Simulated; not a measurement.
# States layer by layer in 1T-SnBr₂ bilayer

The density of states of 1T-SnBr₂ bilayer, projected onto the atoms of each layer (PBE-D3(BJ), 18 × 18 k-points in the plane). Symbols along the top name the layers, the dashed line is the valence edge. The brightest or darkest 1 % of values share one colour.

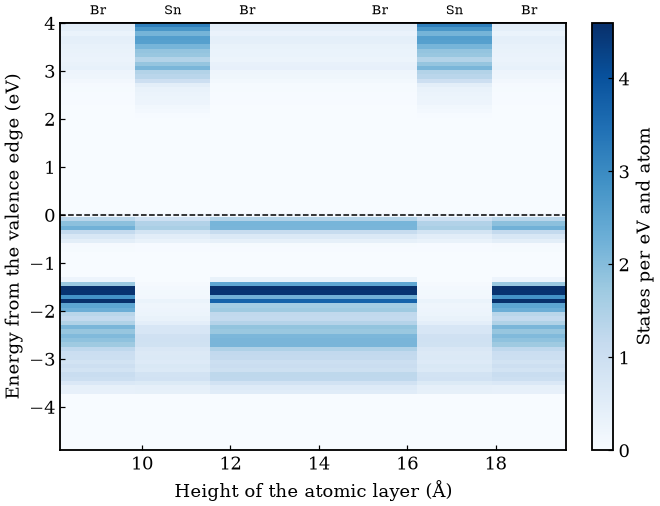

On this mesh of k-points the gap is 2.07 eV, and no layer has states in it. In the top 1 eV of the valence band the Br layers at 9.0, 12.4, 15.4 and 18.8 Å have the most states per atom (0.68 per eV), in the lowest 1 eV of the conduction band the Sn layers at 10.7 and 17.1 Å (0.64). Only some of the empty bands were computed, so the map stops below the last of them and may lack states near its top. Spin–orbit coupling is left out. Whether such a sheet can be made isn't tested here.

Measured cost: 27 s on 4 threads of Intel Xeon Platinum 8488C (Sapphire Rapids), shared host (SCF, bands and DOS, PBE-D3(BJ), SnBr2, 6 atoms, k-mesh 18×18×1, cutoff 420 eV).
